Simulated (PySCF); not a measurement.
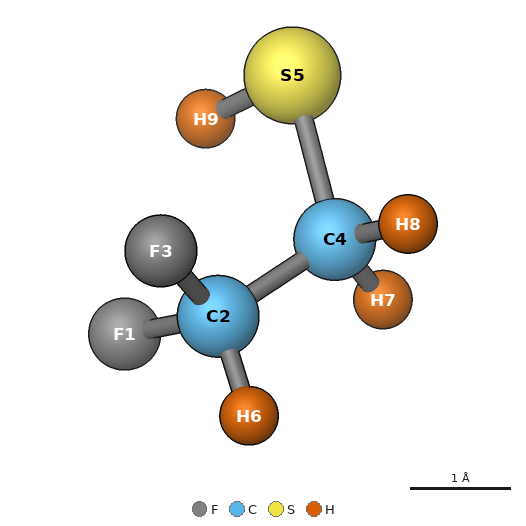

Orthographic view with a scale bar. Computed geometry: PBE0-D3(BJ)/def2-SVP optimisation. No frequency run is at hand to confirm it as a minimum.

Give an XYZ file in the frame of the picture: x to the right, y up, z towards the viewer, origin at the mean of the atomic positions.

```xyz
9
C2H4F2S
F   -1.40  -0.82  -0.46
C   -0.46  -0.64   0.50
F   -1.04   0.02   1.53
C    0.71   0.13  -0.06
S    0.28   1.78  -0.68
H   -0.15  -1.64   0.86
H    1.19  -0.47  -0.84
H    1.45   0.29   0.75
H   -0.59   1.35  -1.61
```

Cost: the PBE0-D3(BJ)/def2-SVP geometry optimisation behind this (9 atoms in its input) took 28 s of wall time on one thread of Arm Neoverse V1, with a peak memory of 0.39 GiB. The host was shared with other jobs, which can slow a run.
